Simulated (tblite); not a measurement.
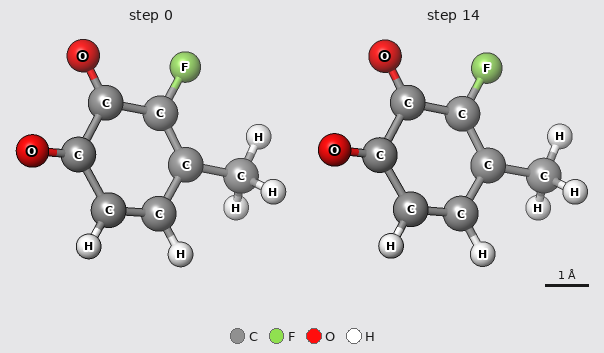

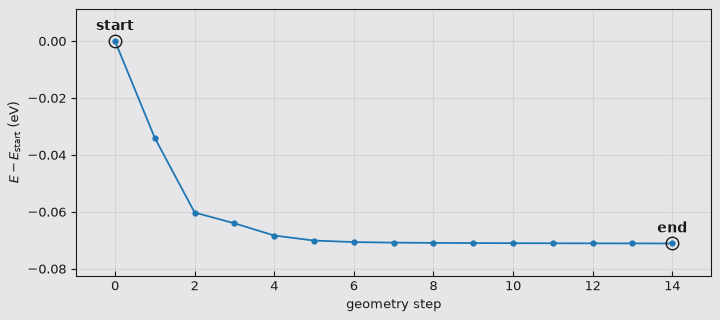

First and last geometry of a relaxation of C$_{7}$H$_{5}$FO$_{2}$, with the history of the run. The picture is a ball-and-stick view, seen at a tilt.

Level of theory: GFN2-xTB geometry optimisation, gas phase in tblite 0.8.0. 

What do the curves and the structures tell?

It converged. The largest move after the best rigid fit is that of the F atom, 0.028 Å. Largest moves by element: F 0.028 Å, O 0.026 Å, H 0.024 Å, C 0.023 Å. Near-neighbour distances that change, for instance: C–H 1.109 → 1.086 Å, C–C 1.483 → 1.463 Å, C–O 1.228 → 1.209 Å, C–C 1.528 → 1.546 Å. Bond angles that change, for instance: O–C–C 120.5° → 123.6°, H–C–H 106.5° → 109.1°. Over 14 geometry steps the energy falls by 0.071 eV.
